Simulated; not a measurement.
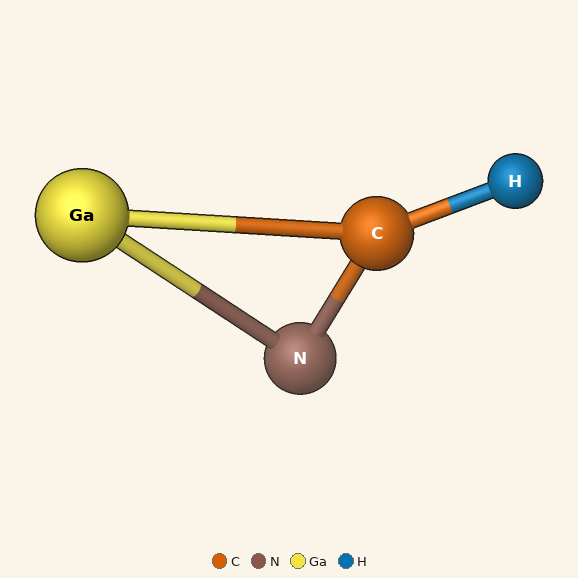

The species is neutral and a spin doublet. The computed structure is the end point of a PBE-D4/def2-SVP optimisation. No frequency run is at hand to confirm it as a minimum. Level of theory: UKS PBE-D4/def2-SVP.

Predict the main results.

The species is CHGaN.
- dipole moment: 1.45 D
- ⟨S²⟩ of the determinant: 0.752

Run time: the run behind this (4 atoms in its input) took 8 s on 2 threads of Arm Neoverse V2. The host was shared, and the program was a development build.
